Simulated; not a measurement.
# The Sc2CO2 MXene monolayer under a gate

Aim: charge, voltage and capacitance of the Sc2CO2 MXene monolayer in a field-effect set-up.

Method: plane-wave DFT, PBE-D3(BJ), built-in PAW, in the first sound run; inputs show where later runs differ.

## (1) The structure

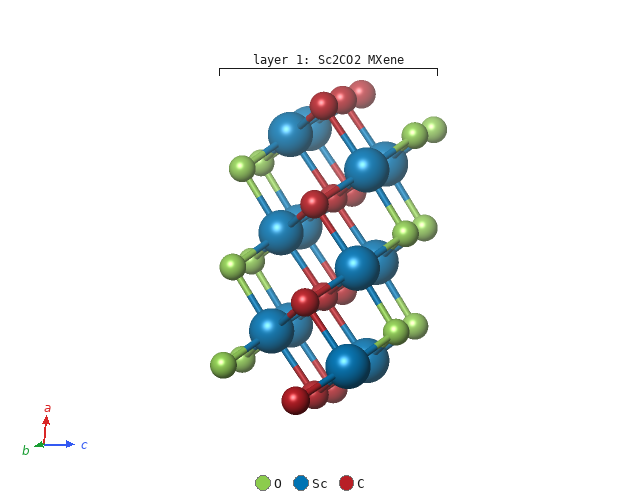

The starting structure, seen from the side, with the c axis across the page (oxygen green, scandium blue, carbon red). 3×2×1 cells are drawn. Some periodic images of atoms are drawn too.

The cell holds 5 atoms: 2 O, 2 Sc and 1 C. Cell: a = 3.226 Å, b = 3.226 Å, c = 40.650 Å, α = 90.0°, β = 90.0°, γ = 120.0°. Vacuum lies along c.

## (2) Relaxing the slab

The starting cell is a guess, so the in-plane lattice and the atoms are relaxed first, with the slab cut off from its images along the normal.

input.yaml

```yaml
crystal:
  lattice:
    - [3.22608, 0.0, 0.0]
    - [-1.61304, 2.7938672346, 0.0]
    - [0.0, 0.0, 40.6496756124]
  atoms:
    - { symbol: O, position: [0.3333333333, 0.6666666667, 0.4403479174] }
    - { symbol: Sc, position: [0.6666666667, 0.3333333333, 0.4686854766] }
    - { symbol: C, position: [0.0, 0.0, 0.5] }
    - { symbol: Sc, position: [0.3333333333, 0.6666666667, 0.5313145234] }
    - { symbol: O, position: [0.6666666667, 0.3333333333, 0.5596520826] }
  periodic: [true, true, false]
kpoints:
  mp_grid: { grid: [12, 12, 1] }
hamiltonian:
  xc: pbe
  dispersion: d3bj
scf:
  occupations: { method: fermi_dirac, width: 0.05 }
  convergence: { dr2_threshold: 1.0e-09 }
relax:
  f_tol: 0.004
  max_steps: 90
  cell: {}
output:
  write_potential: true
  write_density: true
  volumetric_format: npy
```

Launch:

```console
dft run input.yaml --threads 4 --pin off --max-ram 16384MiB --backend cpu --events-out ev --progress --plain --runs-dir out
```

Numbers of over 12 decimals in the logs are rounded to 6 here.

What it wrote:

```text
Warning: relax.cell: scf.convergence.dr2_threshold = 1e-9 eV is looser than the 2.2674413942e-10 eV advised for a relaxation that steers and ends on the stress (1e-10 eV for each atom of the cell: 5, times the square of relax.cell.stress_2d_tol = 0.05 N/m over 14.8 Å (the atoms' height at the walk's start and 5 Å past either face), 3.367e-2 GPa, over a crystal's default 0.05). What an SCF threshold leaves in a stress goes as its square root, and in the free energy as the threshold itself, and one threshold admits the most on a small cell: [figures from the program's tests cut] Set scf.convergence.dr2_threshold to 2.2674413942e-10 eV or tighter. [rest of the remark cut]
Engine: dft, aarch64-unknown-linux-gnu
Pseudopotentials: kind: paw
Pseudopotential: O, paw, valence charge 6, recommended cutoff 420 eV (normal), O.paw
Pseudopotential: Sc, paw, valence charge 11, recommended cutoff 420 eV (normal), Sc.paw
Pseudopotential: C, paw, valence charge 4, recommended cutoff 420 eV (normal), C.paw
Functional definition: PBE
  parameter kappa = 0.804
  parameter beta = 0.066725
  exchange = pbe_x(kappa = kappa, mu = beta*pi^2/3)
  correlation = pbe_c(beta = beta)
Crystal: 5 atoms, lattice volume = 366.385 Å³
Basis set: ecut = 420 eV, 7299 PW (Γ), exchange–correlation on 48×48×576 points (8 copies of the dense FFT grid, shifted against one another)
Bands: 24, of which v1, the nominal top of the filled ones, is band 19 counted from 1 (18 counted from 0)
Symmetry: 12 space group operations
Space group: P-3m1 (ITA 164), of the structure as read, at distance tolerance 7.2e-5 Å
k-points: 19 of 144
Non-local potential: O, projectors of the file, l = 0: 2, l = 1: 2, l = 2: 1
Non-local potential: Sc, projectors of the file, l = 0: 3, l = 1: 2, l = 2: 3, l = 3: 1
Non-local potential: C, projectors of the file, l = 0: 2, l = 1: 2, l = 2: 1
PAW form: soft (Blöchl's): semilocal exchange-correlation on the pseudo side does not see the compensation charge
PAW one-centre angular grid: O, 110 points (default); XC on 64 Gauss nodes
PAW one-centre angular grid: Sc, 590 points (default); XC on 64 Gauss nodes
PAW one-centre angular grid: C, 110 points (default); XC on 64 Gauss nodes
Initial density: superposition of atomic densities (neutral atoms: chi_scale 0, normalization atom), corrected by the library's trained network
Initial wavefunctions: pseudopotential atomic-orbital guess
Functional: x = pbe(κ = 0.804, μ = 0.219515), c = pbe(β = 0.066725)
SCF iter   1: F=—  HF=-5660.326588 eV  |F-HF|=—  |Δ(HF+E_count)|=         —  Δρ=4.56e-3  dr2=2.30e-1  ethr=1.77e-3  ⟨swp⟩=9.3  Hψ=2876  notcnv=0
preconditioner: auto → LDOS  [metal: Δε(μ)=0.033 eV  Ē_g=8.438 eV  σ=0.050 eV  W_gap=0.16  n_scr=24 (ndim 8)  ℏωp=9.1 eV  f_vac=0.807  D(μ)=5.13/eV (n_scr^D=20)  β→1.0]
SCF iter   2: F=—  HF=-5660.310464 eV  |F-HF|=—  |Δ(HF+E_count)|=   1.61e-2  Δρ=2.14e-3  dr2=4.69e-2  ethr=6.06e-4  ⟨swp⟩=2.6  Hψ=723  notcnv=0
SCF iter   3: F=—  HF=-5660.308011 eV  |F-HF|=—  |Δ(HF+E_count)|=   2.45e-3  Δρ=1.21e-3  dr2=1.32e-2  ethr=1.23e-4  ⟨swp⟩=2.2  Hψ=676  notcnv=0
SCF iter   4: F=—  HF=-5660.307369 eV  |F-HF|=—  |Δ(HF+E_count)|=   6.42e-4  Δρ=3.34e-4  dr2=4.48e-4  ethr=3.48e-5  ⟨swp⟩=2.2  Hψ=578  notcnv=0
SCF iter   5: F=—  HF=-5660.307467 eV  |F-HF|=—  |Δ(HF+E_count)|=   9.84e-5  Δρ=1.50e-4  dr2=9.58e-5  ethr=1.18e-6  ⟨swp⟩=3.6  Hψ=1065  notcnv=0
SCF iter   6: F=—  HF=-5660.307397 eV  |F-HF|=—  |Δ(HF+E_count)|=   7.03e-5  Δρ=5.29e-5  dr2=7.77e-6  ethr=2.52e-7  ⟨swp⟩=2.8  Hψ=894  notcnv=0
SCF iter   7: F=—  HF=-5660.307399 eV  |F-HF|=—  |Δ(HF+E_count)|=   1.42e-6  Δρ=1.19e-5  dr2=6.65e-7  ethr=2.04e-8  ⟨swp⟩=3.2  Hψ=1045  notcnv=0
SCF iter   8: F=—  HF=-5660.307400 eV  |F-HF|=—  |Δ(HF+E_count)|=   1.61e-6  Δρ=2.71e-6  dr2=2.87e-8  ethr=1.75e-9  ⟨swp⟩=3.2  Hψ=986  notcnv=0
SCF iter   9: F=—  HF=-5660.307400 eV  |F-HF|=—  |Δ(HF+E_count)|=   1.20e-7  Δρ=5.52e-7  dr2=1.58e-9  ethr=7.54e-11  ⟨swp⟩=3.7  Hψ=1139  notcnv=0
SCF iter  10: F=-5660.307400 eV  HF=-5660.307400 eV  |F-HF|=6.13e-10  |Δ(HF+E_count)|=   2.02e-8  Δρ=1.16e-7  dr2=3.65e-11  ethr=2.63e-12  ⟨swp⟩=11.3  Hψ=3495  notcnv=0
SCF 1 converged in 10 iterations: F = -5660.307400 eV  dr2 = 3.65e-11
  greatest PAW one-centre occupation: 0.998 electrons in one spin orbital (limit 2), on the Sc atom at site 3 (counted from 0), in its partial waves of l = 0
relax step   1: F+E_penalty+E_count = -5660.30740029 eV  Δ(F+E_penalty+E_count) = +0.000e0 eV  max|allowed force component| = 4.992e0 eV/Å  Δτ_max = 0.0000 Å  P = -0.273 N/m  Ω = 366.385 Å³  fix = [c, alpha, beta]  reactions: c -0.000 N/m  (10 SCF iters, accepted)
Crystal: 5 atoms, lattice volume = 372.756 Å³
Basis set: ecut = 420 eV, 7431 PW (Γ), exchange–correlation on 48×48×576 points (8 copies of the dense FFT grid, shifted against one another)
Initial density: handed on by an earlier stage of this run
Initial wavefunctions: those handed on with the density
SCF iter   1: F=—  HF=-5662.562922 eV  |F-HF|=—  |Δ(HF+E_count)|=         —  Δρ=2.56e-2  dr2=3.67e0  ethr=3.10e-3  ⟨swp⟩=16.5  Hψ=3457  notcnv=0
preconditioner: auto → LDOS  [metal: Δε(μ)=0.090 eV  Ē_g=9.315 eV  σ=0.050 eV  W_gap=0.41  n_scr=24 (ndim 8)  ℏωp=9.0 eV  f_vac=0.802  D(μ)=2.62/eV (n_scr^D=14)  β→1.0]
SCF iter   2: F=—  HF=-5662.061287 eV  |F-HF|=—  |Δ(HF+E_count)|=   5.02e-1  Δρ=1.49e-2  dr2=5.23e-1  ethr=3.10e-3  ⟨swp⟩=3.4  Hψ=1089  notcnv=0  defer=2
SCF iter   3: F=—  HF=-5661.969903 eV  |F-HF|=—  |Δ(HF+E_count)|=   9.14e-2  Δρ=4.93e-3  dr2=1.75e-1  ethr=1.38e-3  ⟨swp⟩=2.7  Hψ=1008  notcnv=0  defer=1
SCF iter   4: F=—  HF=-5661.954616 eV  |F-HF|=—  |Δ(HF+E_count)|=   1.53e-2  Δρ=2.34e-3  dr2=3.30e-2  ethr=4.60e-4  ⟨swp⟩=2.7  Hψ=730  notcnv=0  defer=1
SCF iter   5: F=—  HF=-5661.949375 eV  |F-HF|=—  |Δ(HF+E_count)|=   5.24e-3  Δρ=6.43e-4  dr2=1.61e-3  ethr=8.68e-5  ⟨swp⟩=2.6  Hψ=817  notcnv=0
SCF iter   6: F=—  HF=-5661.949642 eV  |F-HF|=—  |Δ(HF+E_count)|=   2.67e-4  Δρ=1.83e-4  dr2=1.98e-4  ethr=4.24e-6  ⟨swp⟩=3.3  Hψ=970  notcnv=0
SCF iter   7: F=—  HF=-5661.949638 eV  |F-HF|=—  |Δ(HF+E_count)|=   3.50e-6  Δρ=4.43e-5  dr2=7.57e-6  ethr=5.22e-7  ⟨swp⟩=3.1  Hψ=882  notcnv=0
SCF iter   8: F=—  HF=-5661.949731 eV  |F-HF|=—  |Δ(HF+E_count)|=   9.26e-5  Δρ=1.59e-5  dr2=7.18e-7  ethr=1.99e-8  ⟨swp⟩=3.1  Hψ=974  notcnv=0
SCF iter   9: F=—  HF=-5661.949729 eV  |F-HF|=—  |Δ(HF+E_count)|=   2.25e-6  Δρ=3.65e-6  dr2=3.45e-8  ethr=1.89e-9  ⟨swp⟩=3.2  Hψ=1016  notcnv=0
SCF iter  10: F=—  HF=-5661.949729 eV  |F-HF|=—  |Δ(HF+E_count)|=   1.07e-7  Δρ=7.34e-7  dr2=1.23e-9  ethr=9.07e-11  ⟨swp⟩=3.2  Hψ=980  notcnv=0
[...]
SCF iter   6: F=—  HF=-5662.113250 eV  |F-HF|=—  |Δ(HF+E_count)|=   4.04e-7  Δρ=8.42e-5  dr2=3.44e-5  ethr=1.07e-6  ⟨swp⟩=3.2  Hψ=861  notcnv=0
SCF iter   7: F=—  HF=-5662.113270 eV  |F-HF|=—  |Δ(HF+E_count)|=   1.96e-5  Δρ=1.98e-5  dr2=1.54e-6  ethr=9.05e-8  ⟨swp⟩=2.9  Hψ=853  notcnv=0
SCF iter   8: F=—  HF=-5662.113272 eV  |F-HF|=—  |Δ(HF+E_count)|=   1.95e-6  Δρ=5.71e-6  dr2=9.10e-8  ethr=4.06e-9  ⟨swp⟩=3.0  Hψ=946  notcnv=0
SCF iter   9: F=—  HF=-5662.113272 eV  |F-HF|=—  |Δ(HF+E_count)|=   1.14e-7  Δρ=1.27e-6  dr2=4.09e-9  ethr=2.39e-10  ⟨swp⟩=3.2  Hψ=994  notcnv=0
SCF iter  10: F=-5662.113272 eV  HF=-5662.113272 eV  |F-HF|=3.82e-9  |Δ(HF+E_count)|=   3.15e-8  Δρ=2.41e-7  dr2=1.36e-10  ethr=2.63e-12  ⟨swp⟩=11.3  Hψ=3549  notcnv=0
SCF 3 converged in 10 iterations: F = -5662.113272 eV  dr2 = 1.36e-10
relax step   3: F+E_penalty+E_count = -5662.11327183 eV  Δ(F+E_penalty+E_count) = -1.635e-1 eV  max|allowed force component| = 8.695e-1 eV/Å  Δτ_max = 0.0671 Å  P = -1.880 N/m  Ω = 369.687 Å³  energy of the carried Pulay correction = -1.688e-3 eV  fix = [c, alpha, beta]  reactions: c -0.000 N/m  (10 SCF iters, accepted)
[...]
relax step   4: F+E_penalty+E_count = -5662.20564922 eV  Δ(F+E_penalty+E_count) = -9.238e-2 eV  max|allowed force component| = 1.397e-1 eV/Å  Δτ_max = 0.1091 Å  P = +0.341 N/m  Ω = 362.202 Å³  energy of the carried Pulay correction = +2.161e-3 eV  fix = [c, alpha, beta]  reactions: c +0.000 N/m  (11 SCF iters, accepted)
[...]
relax step   5: F+E_penalty+E_count = -5662.20955581 eV  Δ(F+E_penalty+E_count) = -3.907e-3 eV  max|allowed force component| = 4.496e-2 eV/Å  Δτ_max = 0.0314 Å  P = -0.004 N/m  Ω = 362.068 Å³  energy of the carried Pulay correction = +2.230e-3 eV  fix = [c, alpha, beta]  reactions: c -0.000 N/m  (10 SCF iters, accepted)
[...]
relax step   6: F+E_penalty+E_count = -5662.20912345 eV  Δ(F+E_penalty+E_count) = +4.324e-4 eV  max|allowed force component| = 2.783e-2 eV/Å  Δτ_max = 0.0080 Å  P = -0.107 N/m  Ω = 363.050 Å³  energy of the carried Pulay correction = +1.721e-3 eV  fix = [c, alpha, beta]  reactions: c -0.000 N/m  (9 SCF iters, accepted)
[...]
relax step   7: F+E_penalty+E_count = -5662.20960760 eV  Δ(F+E_penalty+E_count) = -4.841e-4 eV  max|allowed force component| = 1.353e-3 eV/Å  Δτ_max = 0.0042 Å  P = +0.015 N/m  Ω = 362.429 Å³  energy of the carried Pulay correction = +2.043e-3 eV  fix = [c, alpha, beta]  reactions: c +0.000 N/m  (8 SCF iters, accepted)
Initial wavefunctions: pseudopotential atomic-orbital guess (no wavefunctions were taken with the density)
iter 1 solved again at ethr=7.68e-8 eV; its pass at ethr=3.10e-3 eV (dr2=2.92e-5 eV) is discarded
SCF iter   1: F=—  HF=-5662.207916 eV  |F-HF|=—  |Δ(HF+E_count)|=         —  Δρ=3.02e-5  dr2=5.01e-7  ethr=7.68e-8  ⟨swp⟩=5.9  Hψ=4830  notcnv=0
preconditioner: auto → LDOS  [metal: Δε(μ)=0.058 eV  Ē_g=9.087 eV  σ=0.050 eV  W_gap=0.26  n_scr=24 (ndim 8)  ℏωp=9.1 eV  f_vac=0.802  D(μ)=3.31/eV (n_scr^D=16)  β→1.0]
SCF iter   2: F=—  HF=-5662.207893 eV  |F-HF|=—  |Δ(HF+E_count)|=   2.30e-5  Δρ=1.20e-5  dr2=3.60e-7  ethr=1.32e-9  ⟨swp⟩=3.2  Hψ=1006  notcnv=0
SCF iter   3: F=—  HF=-5662.207893 eV  |F-HF|=—  |Δ(HF+E_count)|=   4.67e-8  Δρ=2.34e-6  dr2=2.45e-8  ethr=9.46e-10  ⟨swp⟩=2.6  Hψ=781  notcnv=0
SCF iter   4: F=—  HF=-5662.207893 eV  |F-HF|=—  |Δ(HF+E_count)|=   6.75e-8  Δρ=1.16e-6  dr2=7.60e-9  ethr=6.45e-11  ⟨swp⟩=3.2  Hψ=943  notcnv=0
SCF iter   5: F=—  HF=-5662.207893 eV  |F-HF|=—  |Δ(HF+E_count)|=   1.50e-8  Δρ=7.40e-7  dr2=3.45e-9  ethr=2.00e-11  ⟨swp⟩=2.1  Hψ=640  notcnv=0
SCF iter   6: F=-5662.207893 eV  HF=-5662.207893 eV  |F-HF|=8.75e-9  |Δ(HF+E_count)|=   1.72e-8  Δρ=2.25e-7  dr2=2.97e-10  ethr=2.63e-12  ⟨swp⟩=12.5  Hψ=3861  notcnv=0
SCF 8 converged in 6 iterations: F = -5662.207893 eV  dr2 = 2.97e-10
relax step   8: F+E_penalty+E_count = -5662.20789324 eV  Δ(F+E_penalty+E_count) = +1.714e-3 eV  max|allowed force component| = 1.262e-3 eV/Å  Δτ_max = 0.0000 Å  P = -0.038 N/m  Ω = 362.429 Å³  fix = [c, alpha, beta]  reactions: c -0.000 N/m  stress off target by 3.76e-2 N/m on what of the cell is left free  SCF on the basis re-selected at this cell (its energy is not comparable with the rows above)  (6 SCF iters)
basis re-selected at this cell: Δ(F+E_penalty+E_count) = +1.714e-3 eV, ΔP = -0.053 N/m vs the last step (what re-selecting the basis moved, of the pressure what is left beyond the Pulay correction that the steps carried, after the strain that the cell walked since its last selection, with what the two solves' SCF thresholds leave and, on support functions, any second-order correction that the steps lacked; it is no m [...]
WARN: The output density's exchange-correlation potential varies sharply where the density is thin. Do not read a vacuum level from v_tot or v_xc, or from such a field of the output density. On a cell that repeats whose density bears no net charge and no dipole along the vacuum's axis use v_es (v_loc + v_h of the components); under efield.dipole_correction with no amplitude use v_es + v_field, which holds any externa [...]
SCF converged after 6 iterations
Free energy (F): -5662.207893 eV
Harris-Foulkes:  -5662.207893 eV  (|F-HF|=8.75e-9)
Internal energy: -5662.182037 eV  (E = F + TS)
E sigma→0 (E₀):  -5662.194965 eV
Entropy (-TS):   -0.025857 eV (-5.171 meV/atom)
Fermi energy:    -6.527480 eV
--- Per-component energies (eV) ---
  E_band       = -878.287105
  E_kinetic    = 960.064871
  E_local      = -118902.564807  (includes V_loc(G=0)·N_el)
  E_nonlocal   = 282.635347
  E_hartree    = 58797.603532
  E_xc         = -405.795292
  E_vxc        = -508.058940  (∫ρ·V_xc dr)
  E_paw        = -2323.283477  (= ΣΔE_a)
  E_vpaw       = -305.576381  (= ΣTr[D̂ρ^β])
  E_aug_tail   = 0.004897  (compensation charges beyond the density's cutoff)
  E_ewald      = 55930.035891
  E_disp       = -0.882999  (pairwise vdW)
  E_smearing   = -0.025857  (= −TS)
  E_closure    = -0.000000  (closes the sum)
  Σ components = -5662.207893   (vs F -5662.207893, Δ=0.00e0)
--- Forces (eV/Å), atoms counted from 1 ---
  atom   1  O      0.00000000    -0.00000000    -0.00126185
  atom   2  Sc     0.00000000     0.00000000     0.00089951
  atom   3  C     -0.00000000     0.00000000     0.00000000
  atom   4  Sc     0.00000000    -0.00000000    -0.00089951
  atom   5  O      0.00000000     0.00000000     0.00126185
  max |Σ_I F_I| component: 9.25e-18 eV/Å
--- 2D stress c σ (N/m, compression-positive) ---
       -0.037623      -0.000000      -0.000000
       -0.000000      -0.037623      -0.000000
       -0.000000      -0.000000      -0.000000
  P = ½ c Tr σ = -0.0376 N/m
--- Band table (eV; the first three rows and the last of 19) ---
  k-point 0: bands = [... 15 lower, -9.5703, -9.2921, -6.7900, -4.7877, -4.7877, -2.3619, -2.3619, -2.0166, ... 1 higher]
  k-point 1: bands = [... 15 lower, -9.5246, -9.2223, -6.6725, -5.2407, -4.9516, -2.3888, -2.2713, -2.1862, ... 1 higher]
  k-point 2: bands = [... 15 lower, -9.4018, -9.0507, -6.4926, -6.2095, -5.3003, -2.6645, -2.2059, -2.0630, ... 1 higher]
  k-point 18: bands = [... 15 lower, -8.8693, -8.8693, -7.6375, -7.4661, -7.4661, -2.9022, -2.0959, -2.0445, ... 1 higher]
  the weakly bound empty levels are not read free of the cell's end (no_gap_told)
--- Relaxed structure (7 steps of the walk, 7 accepted, 1 SCFs on fresh bases) ---
  F+E_penalty+E_count = -5662.20789324 eV   max|allowed force component| = 1.262e-3 eV/Å   (the final SCF, on the basis selected at the relaxed cell)
  cell:  # Å, volume = 362.4289 Å³
    - [3.208615, 0, 0]
    - [-1.604307, 2.778742, 0]
    - [0, 0, 40.6496756124]
  atoms:
    - { symbol: O, position: [0.333333, 0.666667, 0.440001] }
    - { symbol: Sc, position: [0.666667, 0.333333, 0.458684] }
    - { symbol: C, position: [0, 0, 0.500000] }
    - { symbol: Sc, position: [0.333333, 0.666667, 0.541316] }
    - { symbol: O, position: [0.666667, 0.333333, 0.559999] }
```

Elapsed: 26 s, on 4 threads of Arm Neoverse V1, shared host; peak memory 0.77 GiB; 100 s of CPU time.

The steps of the relaxation:

```csv
step,energy less that of the first step (eV),largest force component (eV/Å),volume (Å³)
1,0.0000,4.9922,366.39
2,-1.6423,1.6505,372.76
3,-1.8059,0.8695,369.69
4,-1.8982,0.1397,362.20
5,-1.9022,0.0450,362.07
6,-1.9017,0.0278,363.05
7,-1.9022,0.0014,362.43
8*,-1.9005,0.0013,362.43
```

Relaxation steps marked * repeat the geometry before them on a plane-wave basis chosen anew for their cell, so energy and pressure can jump there.

The run keeps the 12 symmetry operations that it works with, so distortions that break them were not tested.

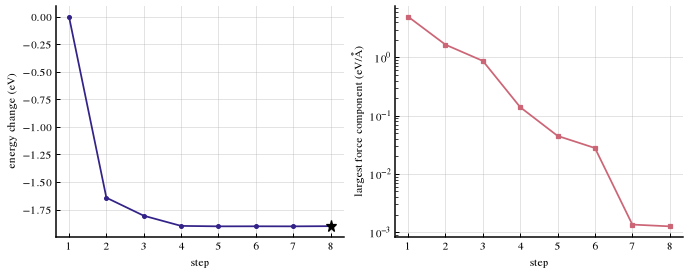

Energy and largest force along the relaxation. Stars mark steps on a basis chosen anew.

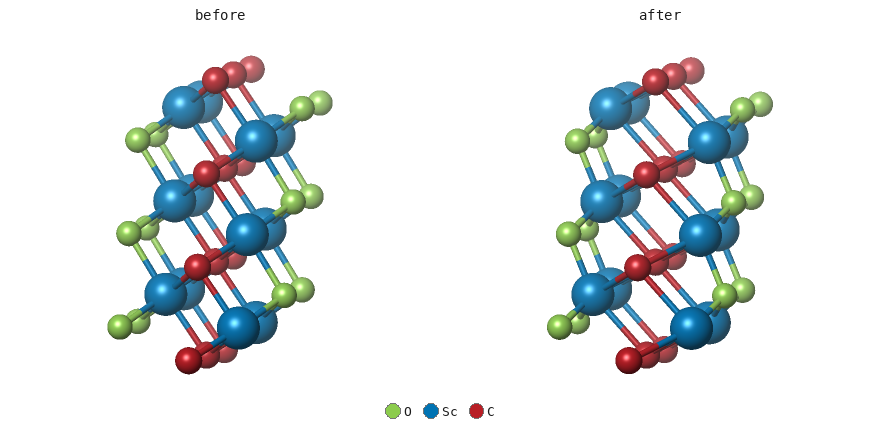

The structure before and after the relaxation, drawn at the same scale.

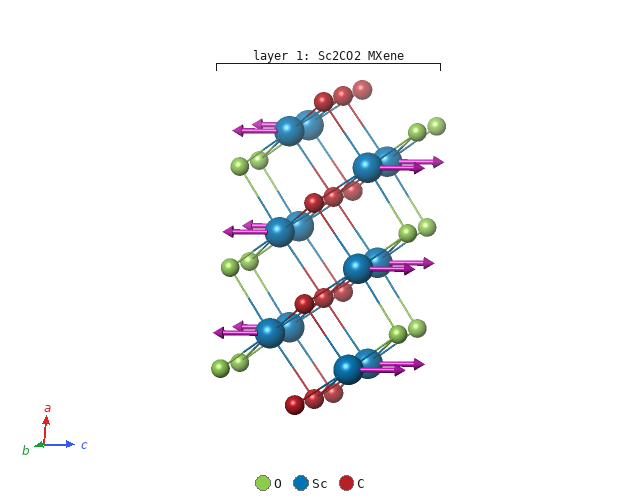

Displacements in the relaxation, exaggerated, measured against the changing cell; the longest in the cell stands for 0.41 Å. 3×2×1 cells are drawn. Some periodic images of atoms are drawn too.

```csv
cell as run,before,after,change
a (Å),3.226,3.209,-0.5 %
b (Å),3.226,3.209,-0.5 %
```

The atoms that moved most (Å, along periodic axes as changes of fractional coordinates times the final cell, across vacuum about the mean position):

```csv
atom,dx,dy,dz,length
Sc4,0.000,0.000,0.407,0.407
Sc2,0.000,0.000,-0.407,0.407
O5,0.000,0.000,0.014,0.014
O1,0.000,0.000,-0.014,0.014
```

Final coordinates:

```xyz
5
Lattice="3.2086 0.0000 0.0000 -1.6043 2.7787 0.0000 0.0000 0.0000 40.6497" Properties=species:S:1:pos:R:3
O     0.0000    1.8525   17.8859
Sc    1.6043    0.9262   18.6454
C     0.0000    0.0000   20.3248
Sc    0.0000    1.8525   22.0043
O     1.6043    0.9262   22.7638
```

This step gave:

```yaml
energy_at_zero_smearing: -5662.1950 eV
```

The lattice constant a goes from 3.226 to 3.209 Å.

(Part 1 of 4 ends here.)

[Logs are printed without paths, hosts, clocks, repeated set-up lines and the standing remarks that a program may print on its own settings, such as how far it seeks lower states.]

[Hosts, paths, dates, database ids (printed as entryN), source tags and the programs' standing remarks are cut or masked in the printed files.]

[Maps of the electrostatic potential energy from the program leave out the sawtooth potential of an applied field or a dipole correction, so their vacuum need not be flat; planar profiles and work functions include it.]
